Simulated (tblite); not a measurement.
# Run report: C$_{5}$H$_{4}$FN, molecular dynamics

The run: molecular dynamics of C$_{5}$H$_{4}$FN (3-fluoropyridine). Method and program: GFN2-xTB Langevin dynamics, gas phase (tblite 0.8.0).

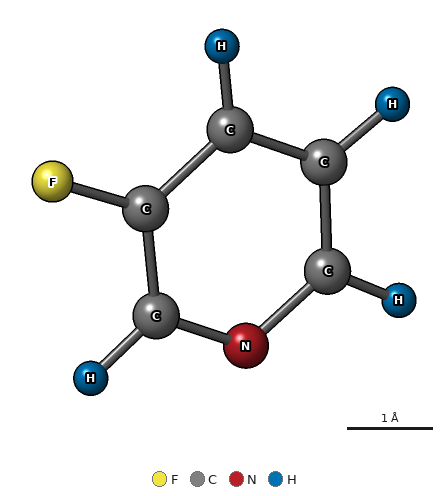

Figure 1. The starting structure (ball-and-stick view, seen at a tilt).

The input:
```
{"job": {"dt": 1.5, "steps": 8000, "equilibration": 400, "friction": 0.005, "h_mass": 4.0, "temperature": 600, "xc": "GFN2-xTB", "basis": "xTB", "kind": "md"}, "charge": 0, "multiplicity": 1}
F     -2.304631     1.160022    -0.012294
C     -1.138330     0.488052    -0.011131
C      0.057930     1.185027    -0.006582
C      1.226880     0.441782    -0.005227
C      1.132391    -0.942852    -0.007657
N     -0.017592    -1.594430    -0.012595
C     -1.138956    -0.898890    -0.014916
H      0.061793     2.264157    -0.005207
H      2.188826     0.929588    -0.002267
H      2.017489    -1.564003    -0.005812
H     -2.064102    -1.457771    -0.020168
```

The first line tells a small driver script what to run in tblite; the rest is the geometry in Å.

Run on 1 CPU thread, shared host.

Launch command:
```bash
OMP_NUM_THREADS=1 python <driver script> task.json out
```

What the program printed:
```
t/fs     T/K   E - E0/eV
     0.0    600.1    -0.0000
   525.0    415.9     0.7852
  1050.0    633.9     0.7998
  1575.0    912.2     0.6919
  2100.0    822.0     0.6519
  2625.0    406.1     0.8699
  3150.0    594.6     0.9963
  3675.0    395.9     0.7773
  4200.0    387.9     0.5748
  4725.0    735.8     0.5591
  5250.0    624.2     0.6415
  5775.0    591.2     0.7436
  6300.0    546.4     0.8403
  6825.0    766.7     0.9480
  7350.0    485.0     0.8356
  7875.0    672.6     0.6241
  8400.0    489.1     1.2727
  8925.0    767.0     0.7998
  9450.0    642.4     0.5881
  9975.0    610.8     0.6797
 10500.0    502.6     0.7511
 11025.0    533.4     0.7993
 11550.0    474.7     0.4302
 12075.0    585.2     0.6039
 12600.0    432.0     1.1466
```

Trajectory as extended XYZ (Å, eV, eV/Å), 19 of the 25 frames kept, from step=0 to step=8400:
```
11
Properties=species:S:1:pos:R:3:forces:R:3 step=0 time_fs=0.0 energy=-554.53284 temperature=600.1
F    -2.3046    1.1600   -0.0123    0.0000   0.0010  -0.0010
C    -1.1383    0.4881   -0.0111    0.0000   0.0000  -0.0010
C     0.0579    1.1850   -0.0066    0.0010   0.0000  -0.0030
C     1.2269    0.4418   -0.0052    0.0010   0.0000   0.0010
C     1.1324   -0.9429   -0.0077   -0.0010   0.0000   0.0000
N    -0.0176   -1.5944   -0.0126    0.0000  -0.0020  -0.0020
C    -1.1390   -0.8989   -0.0149    0.0000  -0.0010   0.0010
H     0.0618    2.2642   -0.0052   -0.0010   0.0020   0.0020
H     2.1888    0.9296   -0.0023    0.0020   0.0010   0.0010
H     2.0175   -1.5640   -0.0058   -0.0010   0.0020   0.0000
H    -2.0641   -1.4578   -0.0202   -0.0010  -0.0010   0.0020
11
Properties=species:S:1:pos:R:3:forces:R:3 step=350 time_fs=525.0 energy=-553.74767 temperature=415.9
F    -2.1175    1.9558   -0.2754   -0.3380  -0.6850   0.5110
C    -1.1619    1.0588    0.0561    1.9070   0.3200  -0.3740
C     0.1048    1.6109    0.3165   -0.5460   0.4170   0.0220
C     1.2677    0.8132    0.2490   -2.1230  -0.0540   0.3540
C     1.0098   -0.5427    0.2424    1.1230  -2.7530  -1.0350
N    -0.2112   -1.0989    0.1039    2.1360  -0.2640   0.4960
C    -1.2210   -0.3432   -0.0784   -2.0220   2.0760   0.4670
H     0.1266    2.6870    0.5949    0.2400  -0.7910  -0.6620
H     2.1584    1.3670    0.1432    1.0670  -0.2190   0.3830
H     1.7661   -1.4559    0.1861   -0.8870   2.3730   0.2970
H    -2.1834   -0.7972   -0.1297   -0.5580  -0.4200  -0.4590
11
Properties=species:S:1:pos:R:3:forces:R:3 step=1050 time_fs=1575.0 energy=-553.84090 temperature=912.2
F    -0.8321    1.2947    1.8218   -0.5210  -0.6740  -0.1520
C    -0.3361    0.3087    1.0370    0.3870  -0.4410  -1.4340
C     0.8842    0.6351    0.4219   -0.6170  -1.7000   0.3910
C     1.5398   -0.4440   -0.2251   -1.1920   0.2180   0.1570
C     0.9182   -1.7161   -0.2986   -1.8590   3.2690   0.7100
N    -0.3692   -1.8777    0.0739    1.3300  -0.6300  -0.3660
C    -0.9993   -0.9056    0.6618   -0.1580   1.3970   3.2930
H     1.1755    1.6475    0.6660    0.7690  -0.2310  -0.5520
H     2.4327   -0.3019   -0.7930    0.5560   0.1520   0.1650
H     1.3928   -2.4960   -0.7732    0.7360  -1.5300  -0.7240
H    -1.8963   -1.1474    1.3092    0.5690   0.1690  -1.4870
11
Properties=species:S:1:pos:R:3:forces:R:3 step=1400 time_fs=2100.0 energy=-553.88095 temperature=822.0
F    -1.6918    1.1949    0.3201    0.5330  -0.1110   0.3560
C    -0.7928    0.1982    0.5515   -3.7960  -2.0860  -0.6370
C     0.3851    0.3538    1.1453    2.2480   0.9000  -0.8310
C     1.2894   -0.7316    0.9772    0.2680   2.3330   0.5690
C     0.8552   -1.8526    0.4023   -0.4920  -2.9850   0.1280
N    -0.4332   -2.1665    0.2626   -1.5890   1.8650  -0.4160
C    -1.2972   -1.1376    0.3179    1.7350  -0.2480  -0.0460
H     0.6662    1.3971    1.3087    0.3780  -0.5440   0.5610
H     2.3256   -0.5988    1.1759    0.5040   0.1300   0.3610
H     1.4824   -2.7409    0.2324    0.0360   0.6290  -0.0030
H    -2.3446   -1.3490    0.1499    0.1760   0.1170  -0.0420
11
Properties=species:S:1:pos:R:3:forces:R:3 step=1750 time_fs=2625.0 energy=-553.66294 temperature=406.1
F    -0.9416    1.0513    0.2474   -1.1560   0.5430  -0.4670
C    -0.4764    0.0996    1.0275    2.2300  -1.9960   0.3460
C     0.5024    0.4406    1.9544    1.2140  -1.1600   0.4540
C     1.1504   -0.6958    2.5999    0.4890   3.1060   0.4480
C     0.9433   -1.9873    2.2182   -0.4320   0.0980  -1.2380
N     0.2414   -2.2704    1.0911   -1.6370   1.3370   1.2960
C    -0.5520   -1.2928    0.6239    2.3960   1.0740   2.2550
H     0.8874    1.4987    2.1070   -0.8120  -1.5520  -0.0710
H     1.9633   -0.4078    3.3282   -1.1480  -0.6070  -0.5510
H     1.3408   -2.8001    2.8046    0.2960  -0.1600  -0.4350
H    -1.2659   -1.5560   -0.0509   -1.4380  -0.6850  -2.0370
11
Properties=species:S:1:pos:R:3:forces:R:3 step=2450 time_fs=3675.0 energy=-553.75550 temperature=395.9
F     1.6734   -1.4417    2.2551    0.5190   0.9130   0.0130
C     1.8938   -0.1941    1.7025   -2.3740  -3.1560  -1.5520
C     1.1501    0.0458    0.5332   -1.0530  -0.7410  -0.2430
C     1.1491    1.2921    0.0238    2.4710   1.6860   0.7910
C     2.1735    2.1651    0.5185   -0.8660   2.0600  -0.2950
N     2.8268    1.9697    1.6253   -0.5220  -1.8870   0.3660
C     2.5995    0.7691    2.2543    1.3620   3.0480   0.1300
H     0.3950   -0.5749    0.0244    0.7110  -0.5050   1.0040
H     0.4218    1.5746   -0.6627   -0.6220   0.6020  -1.2310
H     2.3453    3.2453    0.1838   -0.4420  -1.6480  -0.1880
H     2.9183    0.7704    3.2490    0.8150  -0.3730   1.2050
11
Properties=species:S:1:pos:R:3:forces:R:3 step=2800 time_fs=4200.0 energy=-553.95806 temperature=387.9
F     3.2895   -1.6292    2.4959   -0.7400   1.3140   0.0380
C     2.5705   -0.4905    2.1343    0.6250  -1.2020   0.0940
C     2.0808   -0.4424    0.8534    0.6040  -0.5440  -2.4960
C     1.4171    0.6933    0.4017   -0.2170  -0.2940   0.5420
C     1.3848    1.7574    1.3010   -1.1870   0.6450  -1.5070
N     1.7582    1.6738    2.5567   -0.4740   1.1250  -0.6560
C     2.2895    0.5815    2.9870    0.2260  -1.5730   1.0870
H     2.2928   -1.1294   -0.0430   -0.1560   0.2070   2.1160
H     0.9065    0.5562   -0.5619    0.3630   0.9120   0.5230
H     0.9304    2.7011    0.9558    0.3290  -0.3290   0.4400
H     2.3328    0.5429    4.0737    0.6260  -0.2620  -0.1810
11
Properties=species:S:1:pos:R:3:forces:R:3 step=3150 time_fs=4725.0 energy=-553.97377 temperature=735.8
F     2.5403   -0.5431    2.7998   -0.8010   0.9990  -0.9920
C     1.8730    0.4239    2.0450    0.6690  -0.5640   0.8590
C     1.4313    0.1987    0.7699   -0.2310  -0.7500   0.5300
C     0.7417    1.1372    0.0395    0.2180  -0.9740  -2.0010
C     0.8153    2.4303    0.4582   -0.3020   1.2070   2.0540
N     1.1901    2.6515    1.7525    0.1300  -0.2010  -0.3010
C     1.6427    1.6799    2.5644   -0.0570   1.1550  -0.8820
H     1.5153   -0.7513    0.3442    0.2450  -1.3980  -0.3830
H     0.3684    0.7045   -0.9280    0.1530   1.1780   0.8210
H     0.4820    3.3306   -0.1157    0.3380  -0.9730   0.7000
H     1.9462    1.8989    3.5896   -0.3620   0.3190  -0.4030
11
Properties=species:S:1:pos:R:3:forces:R:3 step=3850 time_fs=5775.0 energy=-553.78920 temperature=591.2
F     1.5476    2.1866    2.7303    0.3260   0.2320   0.3650
C     1.7185    1.7334    1.4675   -4.5270  -0.6930   2.1560
C     2.8985    1.8101    0.8638    2.0460   1.1220   0.8500
C     2.8268    1.4916   -0.4534   -1.3150  -0.5810  -1.8360
C     1.6217    0.9138   -0.9433    0.8930   0.1120  -0.5310
N     0.5192    0.6180   -0.2620    0.4360   1.6130   0.8120
C     0.4886    1.1877    0.9384    1.4540  -0.2200   0.0340
H     3.7806    2.2769    1.3895   -0.9730  -0.6820  -0.7280
H     3.6297    1.8519   -1.0541    0.2380  -0.4760  -0.7930
H     1.4348    0.7443   -1.9926    0.6770  -0.2730  -0.2500
H    -0.4669    1.2271    1.4757    0.7450  -0.1540  -0.0780
11
Properties=species:S:1:pos:R:3:forces:R:3 step=4200 time_fs=6300.0 energy=-553.69254 temperature=546.4
F     0.8662    3.3522    3.0074    0.5670  -0.8560  -1.6090
C     1.0084    2.7868    1.7184   -0.0790   0.2170   0.5100
C     2.2296    2.1677    1.3108   -2.4350   0.7310   0.4360
C     2.1678    1.6338    0.0343   -1.6410  -1.0910  -1.5680
C     0.9426    1.7145   -0.7782    0.0750   1.5650   4.2490
N    -0.1847    2.3304   -0.2770    1.0700  -0.8400  -0.6640
C    -0.1980    2.8391    0.9380    4.2980  -0.8520   0.2560
H     3.0245    2.0318    2.0408   -0.0850   0.1440  -0.5090
H     2.9622    0.9400   -0.2930   -0.3850   0.7620  -0.0510
H     0.7140    1.1868   -1.6558    0.4210  -0.3010  -0.9260
H    -0.9352    3.3097    1.4964   -1.8070   0.5210  -0.1250
11
Properties=species:S:1:pos:R:3:forces:R:3 step=4550 time_fs=6825.0 energy=-553.58483 temperature=766.7
F     1.1055    1.5521    3.2247   -0.7110  -0.1860   0.0920
C     0.8622    1.7916    1.9056   -0.2540  -0.3050   1.0820
C     2.0150    1.8764    1.1696   -0.4110   0.2390  -2.8400
C     1.8613    2.1047   -0.2486   -0.3940   0.2830   2.2180
C     0.5869    2.3177   -0.7504   -0.1910   0.6010   2.8590
N    -0.4624    2.4077    0.1280   -0.7490  -1.5360  -1.3300
C    -0.4660    1.9980    1.3933    3.3490  -0.0570  -1.1300
H     3.0528    1.6897    1.4425   -0.7090   0.1770   0.7510
H     2.8083    2.3280   -0.6649    0.2900  -0.3410  -1.3150
H     0.3908    2.4907   -1.7828   -0.2740   0.2710  -0.2580
H    -1.3457    1.6531    1.9211    0.0550   0.8540  -0.1290
11
Properties=species:S:1:pos:R:3:forces:R:3 step=5250 time_fs=7875.0 energy=-553.90877 temperature=672.6
F     1.0012    2.0898    1.5230    0.2710  -0.6270   0.3540
C     1.0207    2.9408    0.4926    1.7170  -1.4580   0.2120
C     2.0936    2.9433   -0.3889    0.2170   0.9080   0.0810
C     2.0786    3.8800   -1.3966   -1.9090   0.8540  -0.4370
C     0.8197    4.5704   -1.5069    1.5520  -0.1400  -0.6730
N    -0.1083    4.6038   -0.6124   -1.2190   0.4250  -0.1990
C     0.0176    3.8055    0.3938   -2.8640  -0.0830   2.5210
H     2.9197    2.3363   -0.1490    0.8520  -0.6310  -0.0380
H     2.8627    4.1606   -2.0963   -0.1600  -0.6090   0.2810
H     0.4262    5.0977   -2.3350    0.8260   0.7220  -1.1980
H    -0.7878    3.6996    1.1804    0.7170   0.6390  -0.9050
11
Properties=species:S:1:pos:R:3:forces:R:3 step=5600 time_fs=8400.0 energy=-553.26009 temperature=489.1
F     2.3548    0.8279   -0.9706    0.7020  -1.6480   0.6290
C     2.0625    2.1118   -1.1536    0.4240  -2.3080   0.4060
C     2.4767    2.6137   -2.3216   -1.2710   3.4180  -1.0920
C     1.7210    3.8877   -2.5711    1.8970  -2.5130  -0.0670
C     0.9687    4.4288   -1.5617   -1.3790   0.0820  -0.2380
N     0.7949    3.8143   -0.3289   -1.9160   4.0410  -1.7920
C     1.2267    2.6489   -0.1874   -0.0870  -2.6270   1.1880
H     3.1806    2.0947   -3.0087   -0.9280   0.6740   0.6050
H     1.7963    4.1473   -3.6168   -0.2990   0.8180   0.2840
H     0.1920    5.2421   -1.8623    1.6860  -1.0830   1.0610
H     0.7718    1.9839    0.6352    1.1710   1.1450  -0.9840
11
Properties=species:S:1:pos:R:3:forces:R:3 step=5950 time_fs=8925.0 energy=-553.73301 temperature=767.0
F     2.3970    1.4340   -2.6867   -0.8350   0.4200  -0.3250
C     1.5642    2.5296   -2.6293    1.1550  -0.9410   3.1610
C     1.2337    3.2482   -3.7497   -0.0360  -1.5210  -0.3700
C     0.5566    4.3983   -3.4914   -0.4950   0.7260  -2.1710
C     0.4237    4.8841   -2.2388   -1.8320   2.9990  -1.5990
N     0.7353    4.2061   -1.2231    0.1580  -1.3590   4.0210
C     1.2301    2.9785   -1.2751    0.1520   1.2230  -3.4890
H     1.3327    2.8174   -4.7567    0.2670   0.3530   0.6120
H     0.1240    4.9861   -4.2688   -0.0230   0.1540  -0.7520
H    -0.1317    5.8884   -2.2182    1.0430  -1.2970   0.8650
H     1.3046    2.5332   -0.3158    0.4460  -0.7580   0.0460
11
Properties=species:S:1:pos:R:3:forces:R:3 step=6650 time_fs=9975.0 energy=-553.85310 temperature=610.8
F     2.2585    2.3654   -0.4833   -0.2280  -0.5470  -0.4900
C     1.3188    3.2307   -0.1251   -0.8490   1.9230   0.7520
C     0.4869    3.9595   -0.9530   -0.2570   0.5930  -2.9230
C    -0.2825    5.0851   -0.4995    0.7700  -2.5360  -1.0390
C    -0.3309    5.2395    0.8460    0.4420   2.6500   1.7330
N     0.5703    4.6761    1.6561   -0.5520  -1.2600   0.1060
C     1.3096    3.6772    1.2057    0.1270  -0.4290   0.4660
H     0.4619    3.7522   -2.1076    0.1930   0.3030   2.1480
H    -0.7974    5.6672   -1.2351   -0.3410   0.0570   0.0430
H    -0.9071    6.1226    1.3363    0.8480  -1.6030  -0.8010
H     1.9250    3.0737    1.8920   -0.1540   0.8480   0.0050
11
Properties=species:S:1:pos:R:3:forces:R:3 step=7000 time_fs=10500.0 energy=-553.78175 temperature=502.6
F     1.9745    1.3188    0.5950   -0.3310  -1.1220   0.4150
C     1.5401    2.5046    1.0621    1.2310  -0.9880  -0.6640
C     0.9848    3.2855    0.0637   -2.1270   0.1700   0.3600
C     0.8458    4.6288    0.3747   -0.1340   0.0450  -1.6210
C     1.4305    5.0425    1.5189    0.2750   0.4040   2.6630
N     1.9400    4.2569    2.4783   -0.3260   0.2400   0.0330
C     1.9978    2.9487    2.3018    1.0740   0.7860  -0.6900
H     0.3202    2.8627   -0.7233    1.3900   0.0860   0.3020
H     0.4713    5.3350   -0.3699   -0.0800  -0.2420   0.4170
H     1.3623    6.0395    1.9137    0.1390   0.5740  -0.4550
H     2.6574    2.4221    3.0307   -1.1110   0.0470  -0.7600
11
Properties=species:S:1:pos:R:3:forces:R:3 step=7350 time_fs=11025.0 energy=-553.73351 temperature=533.4
F     0.7566    0.9921    1.1159    0.4410   0.5870  -0.1030
C     1.6758    1.9761    1.3095    0.4020  -0.3180  -0.0310
C     1.6001    3.1953    0.6683    0.1100   0.2860  -0.3890
C     2.5497    4.1956    0.8561    2.2340  -0.5700   1.3380
C     3.4731    3.9311    1.9698   -2.5570  -1.6610  -1.8160
N     3.5010    2.7242    2.5618    1.5090   2.6470  -0.9360
C     2.8166    1.7642    2.0508   -1.1250  -2.5460   1.9210
H     0.7997    3.2206   -0.0231   -0.5900   0.6850  -0.7520
H     2.7998    5.0109    0.1244   -0.8530  -0.7700   1.0970
H     4.1912    4.5675    2.3570    0.8350   1.4330   0.3620
H     3.0549    0.8112    2.5662   -0.4040   0.2270  -0.6920
11
Properties=species:S:1:pos:R:3:forces:R:3 step=8050 time_fs=12075.0 energy=-553.92897 temperature=585.2
F     1.3420    0.6909    1.0780   -0.1680   1.0960  -0.3400
C     1.1155    2.0627    0.9681   -0.5610  -2.0050   1.2770
C     1.1672    2.6780   -0.2438    0.8460   0.3630  -0.9810
C     1.0527    4.0785   -0.2408   -1.0030  -2.3820   1.8410
C     0.6272    4.6829    0.9466    1.7120   1.0100  -0.4860
N     0.5511    4.0472    2.0923   -0.6280  -1.7280   0.8760
C     0.7131    2.6902    2.1485    0.5920   2.8140  -3.0340
H     1.4308    2.1134   -1.1700   -0.2200   0.5450   0.9410
H     1.1918    4.4470   -1.1762    0.1300   1.8790  -2.0330
H     0.6541    5.8079    0.9863   -0.4800  -1.2290   0.1580
H     0.5984    2.0868    2.9769   -0.2200  -0.3630   1.7800
11
Properties=species:S:1:pos:R:3:forces:R:3 step=8400 time_fs=12600.0 energy=-553.38628 temperature=432.0
F     2.7989    1.8164    0.7077    0.6670  -1.1230   1.3750
C     2.1546    2.8582    0.2092   -0.9340  -4.0000  -1.1820
C     1.2550    2.4641   -0.8024   -2.0060   0.3450  -2.0270
C     0.7635    3.4689   -1.6233    2.7080   1.9640   2.9800
C     1.3086    4.7857   -1.2679   -2.4680  -0.3070  -3.1180
N     1.9717    5.0751   -0.2247    0.4250   0.1560   1.7970
C     2.3508    4.0758    0.6390    0.1960   4.4240   0.5200
H     0.7613    1.4629   -1.0014    1.4980   0.9100   0.7770
H     0.0799    3.4847   -2.3903   -1.2170  -0.6570  -1.2570
H     0.9350    5.6202   -1.9991    1.1160  -1.1030   1.5210
H     2.7274    4.4241    1.6406    0.0160  -0.6080  -1.3850
```

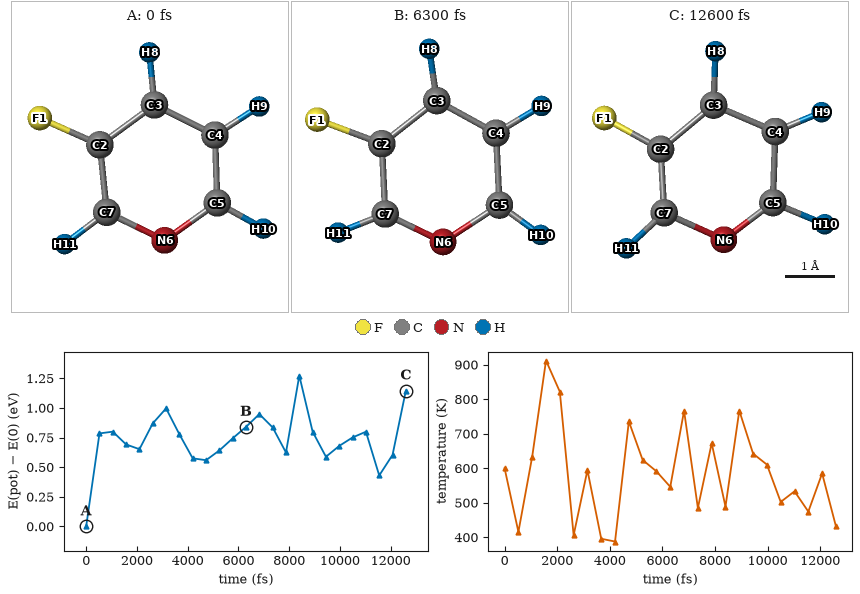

Figure 2. Frames of the molecular dynamics (ball-and-stick, seen on its broad side) above the curves, on which the letters mark them. The trajectory kept here has 25 frames over 12600 fs. The temperature starts at 600 K, ranges from 388 to 912 K and averages 578 K over the second half. The potential energy ends 1.147 eV above its first value. After an unweighted best fit of the last frame on the first, the root-mean-square displacement is 0.22 Å, and F1 has moved furthest (0.43 Å).

Results in brief:

```json
{"quantity": "outcome", "value": "finished"}
{"quantity": "mean temperature over the second half", "value": "578 K"}
{"quantity": "trajectory", "value": "25 frames kept, 12600 fs"}
{"quantity": "wall time", "value": "28 s"}
{"quantity": "peak memory", "value": "0.47 GiB"}
```

Hardware used: one thread of AMD EPYC 9B14. The machine was shared with other jobs.
